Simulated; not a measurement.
```sh
dft run in.yaml --threads 2 --pin off --events-out ev --progress --plain --max-ram 4352MiB
```

```yaml
crystal:
  periodic: [false, false, false]
  atoms:
    - {symbol: O, position_ang: [-0.178884, 1.215842, -0.891293]}
    - {symbol: C, position_ang: [0.020975, 0.465700, 0.280757]}
    - {symbol: C, position_ang: [-0.318760, -0.986952, 0.178565]}
    - {symbol: Si, position_ang: [1.286713, -1.543528, 0.357377]}
    - {symbol: H, position_ang: [-0.076152, 0.606942, -1.630081]}
    - {symbol: H, position_ang: [-0.506927, 0.977432, 1.091522]}
    - {symbol: H, position_ang: [1.115533, 0.556770, 0.593794]}
    - {symbol: H, position_ang: [-1.342497, -1.292207, 0.019361]}
basis:
  gaussian: {orbitals: def2-TZVPP}
correlation: {method: ccsd_t}
```

Describe the molecule in this file.

Formula C₂H₄OSi. This geometry has C1 symmetry. Coordination: 1 O bent; 1 C tetrahedral; 1 C trigonal planar.

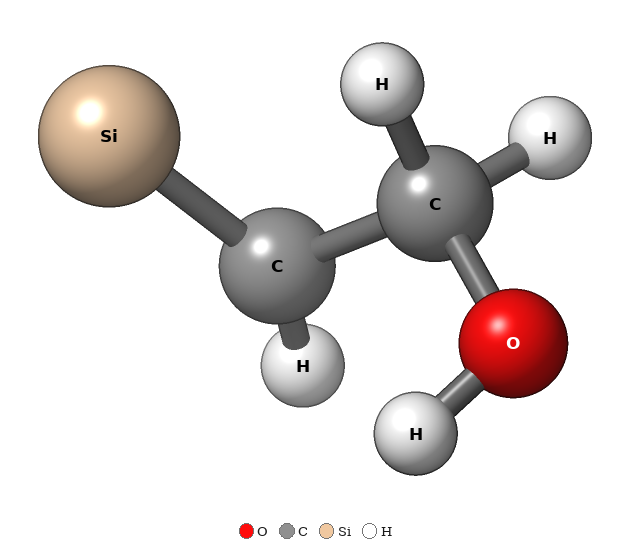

Time and hardware: the CCSD(T)/def2-TZVPP run behind this (8 atoms in its input) needed 42 s (wall time) on 2 threads of Arm Neoverse V2. The host was shared, so the time is rough. The program was a development build.
